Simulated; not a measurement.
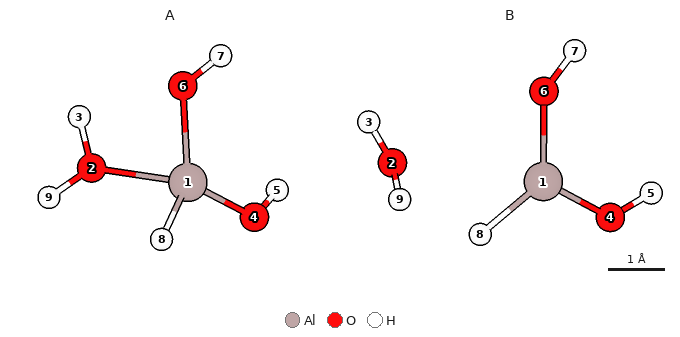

Two geometries of AlH5O3, drawn at one scale. One is the start of a relaxation, the other its converged end. The picture is a ball-and-stick view, seen at a tilt.

These are results of an electronic-structure code, RHF/cc-pVDZ, not measurements. (no spin polarisation; force threshold 0.03 eV/Å; at most 50 steps)

### Which geometry has the lower energy?

Structure A is the relaxed one. The run was meant to prepare an end point of a later path (reaction) calculation, from a guessed geometry; whether the relaxed structure still is that end point isn't judged here. Over 14 accepted moves (17 points after the start) the energy falls by 74.5 kJ/mol. Largest force component: 1.2 eV/Å at the start, 0.014 eV/Å at the end. The line search rejected the trial steps at points 8, 12, 16 of the run, counted from 0. The largest move after the best rigid fit is that of H3, 0.92 Å. Largest moves by element: H 0.92 Å, O 0.72 Å, Al 0.28 Å. Some distances before and after: Al1–O2 2.969 → 2.031 Å, Al1–O6 1.712 → 1.751 Å, O2–H9 0.973 → 0.949 Å, Al1–H8 1.563 → 1.584 Å. New bonds form, among them: Al1–O2 (2.97 → 2.03 Å). Bond angles that change, for instance: O4–Al1–H8 119.0° → 114.7°, O4–Al1–O6 123.6° → 119.6°, H3–O2–H9 104.4° → 108.3°. Among other motions, groups turn about Al1–O6 by about 85°.

Limits of the set-up: Hartree-Fock leaves out electron correlation.

Run time: the run behind this (9 atoms in its input) took 27 s of wall time on one thread of Arm Neoverse V1, with a peak memory of 0.15 GiB. Command: `dft run input.yaml --threads 1 --pin off --max-ram 2048MiB --backend cpu --events-out ev --progress --plain --runs-dir out`. The host was shared, so the time is rough. The program was a development build.
